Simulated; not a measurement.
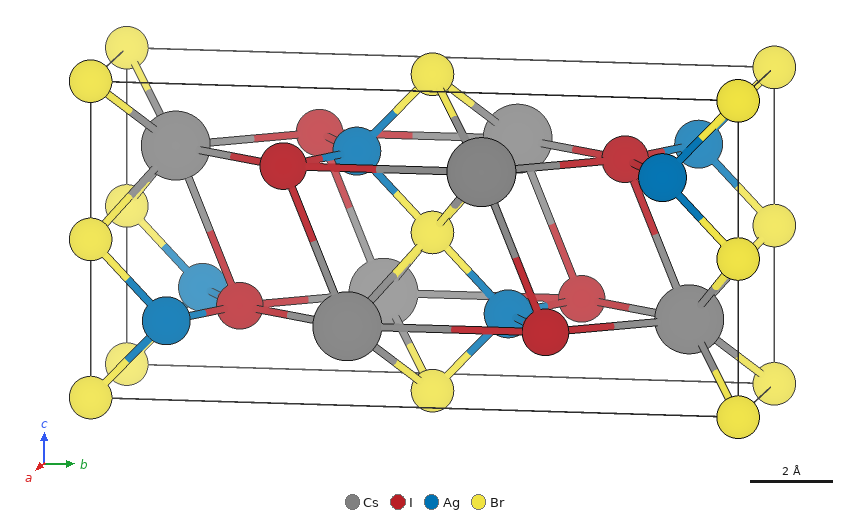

The structure above is drawn in ball-and-stick style and viewed slightly off an axis. The lines enclose the conventional unit cell; boundary atoms appear with their images. Cell: a = 4.96 Å, b = 16.07 Å, c = 7.84 Å, α = 90.00°, β = 90.00°, γ = 90.00°.

Where the cell comes from: a generated cell, made by putting these elements into a known structure type (the compound may or may not exist in this form). No relaxation was applied. It was run through an electronic-structure code as a DFT input.

**Characterise what is shown.**

Composition: CsAgIBr. The lattice is base-centred orthorhombic and the space group Cmcm (No. 63). Atoms per cell: 16 (4 Cs, 4 Ag, 4 I, 4 Br). Each I atom has five Cs and two Ag (about 4.0 to 4.9 Å to Cs, 2.8 Å to Ag) around it. The neighbours of Ag are two I and two Br in a distorted tetrahedral arrangement (about 2.8 Å to I, 2.7 Å to Br). Each Br has four Cs and two Ag in a distorted octahedral arrangement (about 3.6 Å to Cs, 2.7 Å to Ag). With all bonds counted the structure is a three-dimensional framework. Leaving out the bonds to Cs, what remains is AgIBr layers parallel to (010).

Setup: DFT, PAW plane waves, r2SCAN; plane-wave cutoff 500 eV, k-points about 0.26 Å⁻¹ apart, Fermi-Dirac smearing of 0.042 eV, no spin polarisation.

**Is the electronic structure metallic or gapped?**

A semiconductor at this level, with a gap of 2.66 eV on the k-mesh.

**What does a Bader analysis give?**

Cs +0.84 e; Ag +0.38 e; I -0.55 e; Br -0.68 e.

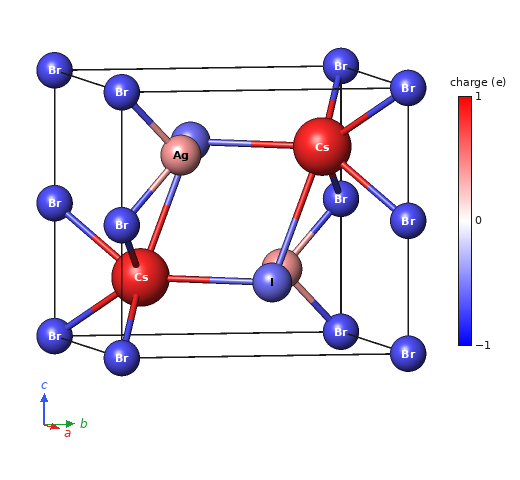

The atoms coloured by those charges. The run's cell of 8 atoms is drawn, so axes and origin can differ from the first picture.

**Is the structure relaxed at this level of theory?**

No. The largest force is 0.24 eV/Å, on Ag. The pressure is 0.4 GPa. The stress isn't hydrostatic: its largest component is 0.8 GPa.

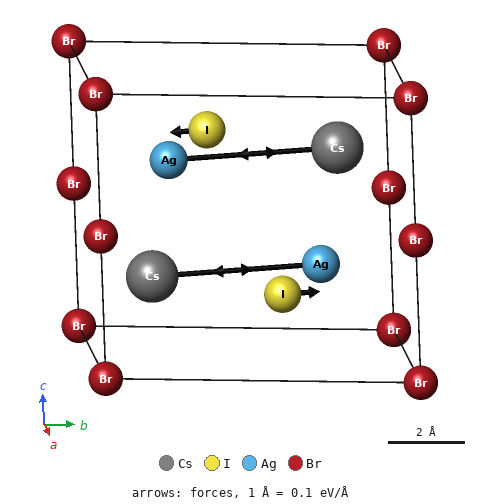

The forces as arrows. The run's cell of 8 atoms is drawn, so axes and origin can differ from the first picture.

Cost: the run behind this (8 atoms in its input) took 3.3 min on one thread (processor not recorded). The program was a development build.
